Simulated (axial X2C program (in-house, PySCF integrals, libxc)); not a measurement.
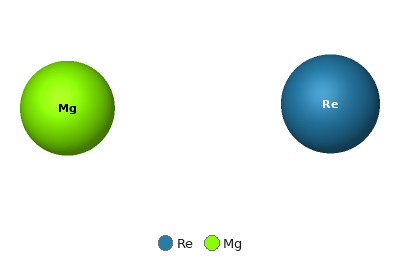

*The molecule at the reference distance of 3.257 Å.*

# Relativistic diatomic calculation for ReMg

ReMg, single determinant with Ω = 5/2. Computed at this level: PBE0, two-component X2C with atomic mean-field Coulomb and Gaunt terms, Re dyall-cv3z, Mg dyall-cv3z (cores contracted) (axial X2C program (in-house, PySCF integrals, libxc)).

## The program's output
```
two-component X2C + atomic mean field  PBE0
basis functions 269  fitting functions 1200  grid points 5083
iter        total energy     max residual
   1     -16893.111489314     8.50e-05
   2     -16893.111489332     4.09e-05
   3     -16893.111489360     3.50e-05
   4     -16893.111489370     1.84e-05
converged
one-electron -23454.05514649  Coulomb 6782.28819506  exact exchange -86.82030434  xc functional -266.03907597  nuclear repulsion 146.22643225  atomic mean-field constant -14.71158988
```

## The points of the curve

| R (Å) | E (hartree) | dipole (D; origin at the first atom, positive when the second is positive) | highest filled (eV) | lowest empty (eV) |
| --- | --- | --- | --- | --- |
| 3.062 | −16893.111025 | 0.73 | −4.49 | −2.19 |
| 3.159 | −16893.111430 | 0.62 | −4.54 | −2.16 |
| 3.257 | −16893.111489 | 0.53 | −4.59 | −2.13 |
| 3.371 | −16893.111297 | 0.44 | −4.64 | −2.09 |
| 3.485 | −16893.110886 | 0.38 | −4.70 | −2.05 |

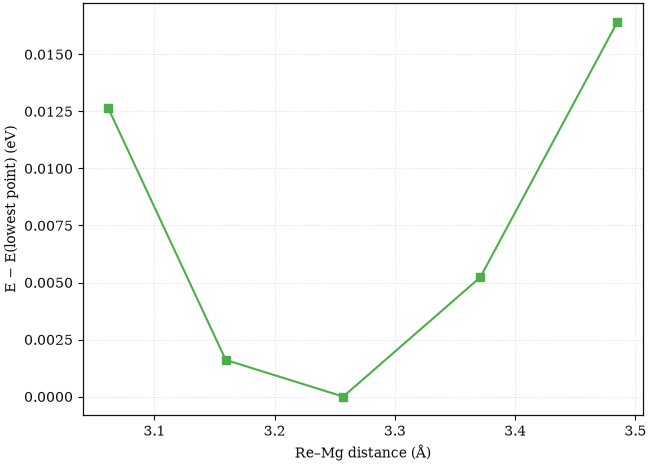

*Energy at 5 bond lengths, for one set of occupations held fixed; the line joins the points.*

A polynomial of degree 3 through 5 points gives rₑ = 3.233 Å, ωₑ = 95.61 cm⁻¹ and Bₑ = 0.07586 cm⁻¹. The minimum lies 0.20 eV below Re + Mg, each computed as one determinant at the same level.

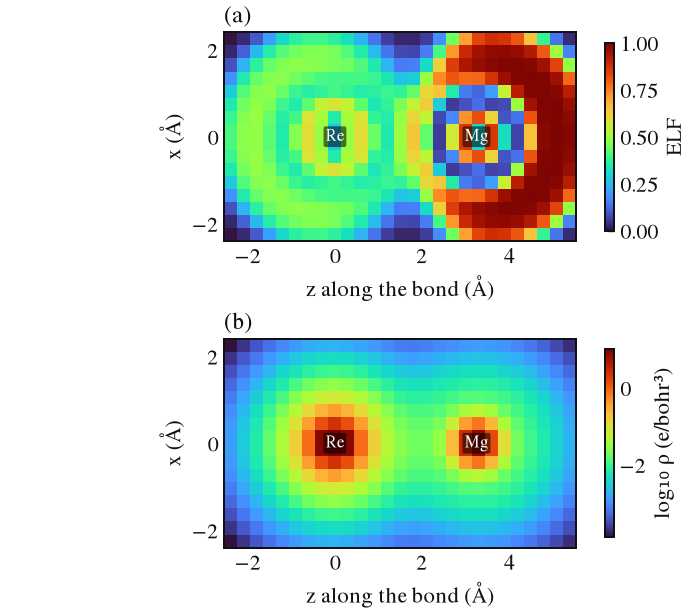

*(a) electron localisation function; (b) electron density on a logarithmic scale, in a plane that holds the axis, at 3.26 Å, on points 0.3 Å apart (one half computed, the other mirrored); the structure near the nuclei is finer than these points.*

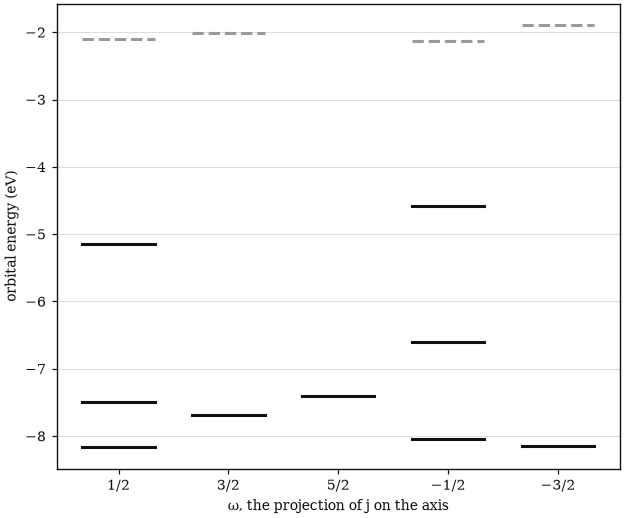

*Orbital energies near the frontier at 3.26 Å, filled (solid) and empty (dashed).*

The highest filled spinor (−1/2; 40 % Re s, 27 % Mg s) lies at −4.59 eV, the lowest empty one (−1/2; 71 % Re d, 17 % Mg p) at −2.13 eV.

## The input
```
{"zs": [75, 12], "q": 0, "bas": ["dyall-cv3z", "dyall-cv3z"], "levels": ["PBE0", "HF", "PW91"], "cc": true, "r0": 2.7, "thr": -2.0, "nmax": 90, "npts": 10, "nst": 2, "ntry": 6}
```

The line is the task of a batch: nuclear charges, charge, bases, the levels to run, a first guess of the distance and further settings. This report covers PBE0 with spin-orbit coupling. The log is that of the reference distance 3.257 Å, started from orbitals converged before.

The run was one of a batch that the task file lists, launched with:
```bash
python <driver script> task.json out
```

## Summary

```tsv
quantity	value
outcome	converged
bond length rₑ	3.233 Å
ωₑ	95.61 cm⁻¹
energy at the minimum	−16893.11150 hartree
depth below the fragments	0.20 eV
hardware	1 thread of AMD EPYC (Zen 3), 24 GiB of memory available, shared host
wall time	14 s
peak memory	0.71 GiB
```

## Remarks

To bear in mind: 5 of the 10 points asked for were kept.
